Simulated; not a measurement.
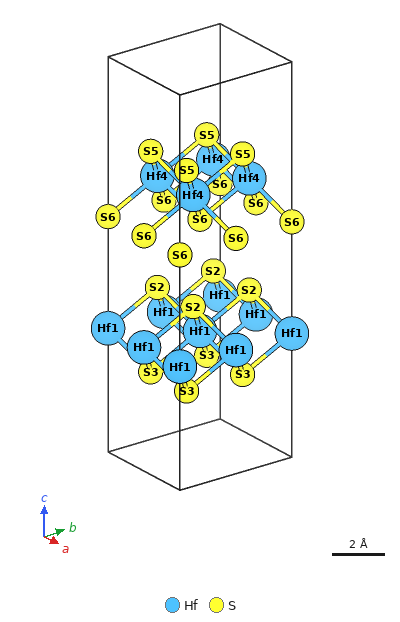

Figure 1. The structure (ball-and-stick view of the 2 × 2 repeat of the cell, with the vacuum cut short, seen slightly off an axis; atoms are numbered from 1 in the order of the input). An atom can appear more than once, as a periodic image. Near neighbours in the periodic cell (some may lie outside the picture): Hf has 6 S at 2.54 to 2.55 Å; S has 3 Hf at 2.54 to 2.55 Å.

## HfS2: single-point calculation

System: HfS2 (slab, 6 atoms in the cell).
Method: DFT, PBE, dispersion d3bj, plane waves, PAW, PAW set soft_1.

**Input file**
```yaml
crystal:
  lattice:
    - [3.6184393595, 0.0, 0.0]
    - [-1.8092196798, 3.1336604074, 0.0]
    - [0.0, 0.0, 23.3221820864]
  atoms:
    - { symbol: Hf, position: [0.0, 0.0, 0.2553250174] }
    - { symbol: S, position: [0.3333333333, 0.6666666667, 0.3175548125] }
    - { symbol: S, position: [0.6666666667, 0.3333333333, 0.1929493554] }
    - { symbol: Hf, position: [0.3333333333, 0.6666666667, 0.5094309381] }
    - { symbol: S, position: [0.6666666667, 1.3333333333, 0.5718088202] }
    - { symbol: S, position: [1.0, 1.0, 0.4472022607] }
basis:
  ecutwfc: 420
kpoints:
  mp_grid: { grid: [9, 9, 1] }
hamiltonian:
  xc: pbe
  pseudopotentials: { kind: paw, paw: { folder: soft_1 } }
  dispersion: d3bj
scf:
  occupations: { method: fermi_dirac, width: 0.3 }
  n_extra_bands: 0
  max_iter: 80
output:
  forces: true
  eigenvalues: true
efield:
  axis: 3
  dipole_correction: true
  ramp_width: 0.04
```

Run on 1 thread of Arm Neoverse N1, 24 GiB of memory available, shared host.

Launched with:
```bash
dft run input.yaml --threads 1 --pin off --max-ram 3072MiB --backend cpu --events-out ev --progress --plain --runs-dir out
```

**Output**
```
Error: inconsistent input (scf.n_extra_bands, scf.occupations.method): n_bands = 38 leaves no empty band above the 38 bands per channel that the deck's 76 electrons occupy, and the occupations search for the Fermi level (a smearing at a finite width, or tetrahedra): a level found among occupied bands alone can fill a metal as an insulator; raise scf.n_extra_bands until at least 39 bands are solved (omitted, it auto-derives to 52) (see scf.n_extra_bands in the input reference)
```

**What the run reported**

```json
{"quantity": "outcome", "value": "refused by the program"}
```

**Diagnosis**

The input was spoiled on purpose: too few bands (`scf.n_extra_bands` and `scf.occupations`). Smearing needs empty bands above the Fermi level. The program refused the input: “inconsistent input (scf.n_extra_bands, scf.occupations.method): n_bands = 38 leaves no empty band above the 38 bands per channel that the deck's 76 electrons occupy, and the occupations search for the Fermi level (a smearing at a finite width, or tetrahedra): a level found among occupied bands alone can fill a metal as an insulator …”

The run behind this (6 atoms in its input) lasted 0.09 s of wall time on one thread of Arm Neoverse N1. The machine was shared with other jobs. The program was a development build.
